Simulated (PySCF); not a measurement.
# Run report: Fe²⁺, atomic calculation

- system: Fe²⁺, configuration 1s2 2s2 2p6 3s2 3p6 3d6, multiplicity 5.
- method: unrestricted PBE0, aug-cc-pVDZ-DK, spin-free X2C-1e, Gaussian nucleus (PySCF)

Summary:

| quantity | value |
| --- | --- |
| outcome | converged |
| total energy | −1271.5054 hartree |
| ⟨S²⟩ | 6.001 |
| ⟨L²⟩ | 6.01 |
| SCF iterations | 6 |
| hardware | 1 CPU thread, shared host |
| CPU time | 8.9 s (integrals apart) |

Notes:

Caveats: unstable response matrix: no polarizability.

Input:
```python
from pyscf import gto, scf, dft, mp, cc
import basis_set_exchange as bse
mol = gto.M(atom="Fe 0 0 0", charge=2, spin=4, symmetry="D2h",
            basis=gto.basis.parse(bse.get_basis("aug-cc-pVDZ-DK", elements=["Fe"], fmt="nwchem")),
            nucmod="G")
mf = dft.UKS(mol, xc="PBE0").sfx2c1e()
mf.irrep_nelec = {'Ag': (5, 3), 'B1g': (1, 1), 'B2g': (1, 0), 'B3g': (1, 0), 'B1u': (2, 2), 'B2u': (2, 2), 'B3u': (2, 2)}
mf.kernel()
```

The script is an equivalent of what the driver set up; the driver started from orbitals of its own, so the log can be shorter than this script's would be, and it computed the properties (radii, ⟨L²⟩, response) afterwards. It held the occupations shell by shell, which the script's counts by irreducible representation don't always enforce.

The program's output (extracts):
```
damping factor = 0
level_shift factor = 0
DIIS = <class 'pyscf.scf.diis.CDIIS'>
diis_start_cycle = 1
diis_space = 10
diis_damp = 0
SCF conv_tol = 1e-09
SCF conv_tol_grad = None
number electrons alpha = 14  beta = 10
XC functionals = PBE0
    C. Adamo and V. Barone.,  J. Chem. Phys. 110, 6158 (1999)
    M. Ernzerhof and G. E. Scuseria.,  J. Chem. Phys. 110, 5029 (1999)
cycle= 1 E= -1271.50502435459  delta_E= -0.00326  |g|= 0.0391  |ddm|= 0.14
cycle= 2 E= -1271.50499725973  delta_E= 2.71e-05  |g|= 0.0405  |ddm|= 0.157
cycle= 3 E= -1271.50539480124  delta_E= -0.000398  |g|= 0.00114  |ddm|= 0.0771
cycle= 4 E= -1271.50539540357  delta_E= -6.02e-07  |g|= 0.000103  |ddm|= 0.00334
cycle= 5 E= -1271.50539541143  delta_E= -7.86e-09  |g|= 1.02e-05  |ddm|= 0.000322
cycle= 6 E= -1271.5053954115  delta_E= -7.69e-11  |g|= 1.11e-06  |ddm|= 2.84e-05
converged SCF energy = -1271.5053954115  <S^2> = 6.001454  2S+1 = 5.0005816
```

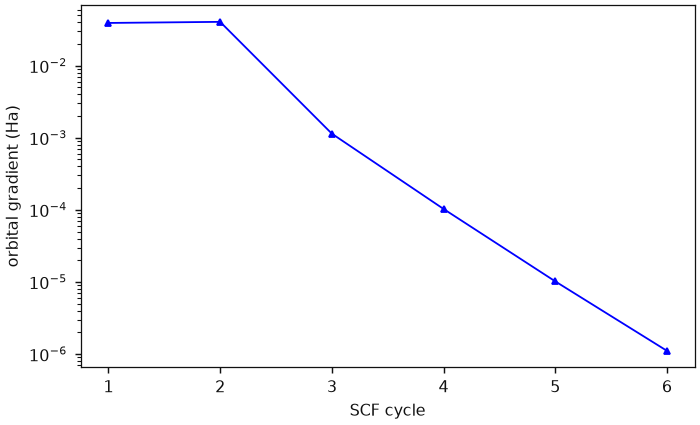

**Figure 1.** Convergence: orbital gradient against the SCF cycle. The residual falls almost steadily, with no more than small rises or pauses. It goes from 0.039 to 1.1×10⁻⁶ in 6 steps.

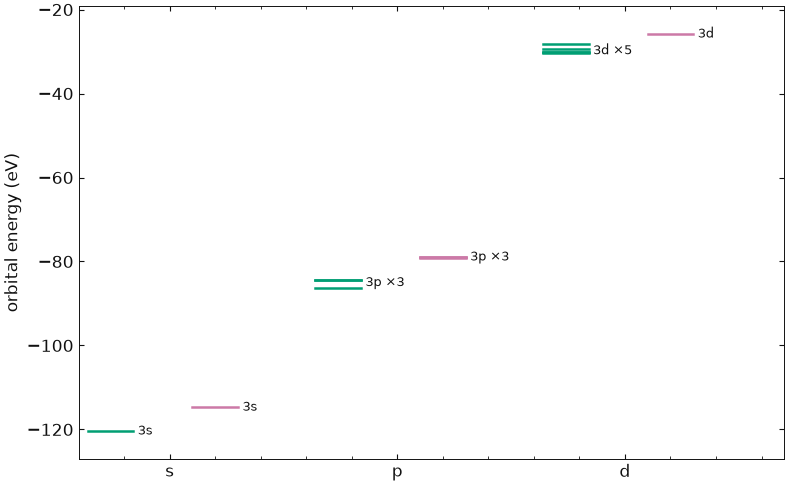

**Figure 2.** Orbital energies of the mean field, from the top down to −120.4 eV, by angular momentum, α spin at the left of each column and β at the right; ×n counts the orbitals under one label. The highest filled orbital is 3d β at −25.7 eV, the lowest empty one d β at −20.4 eV.
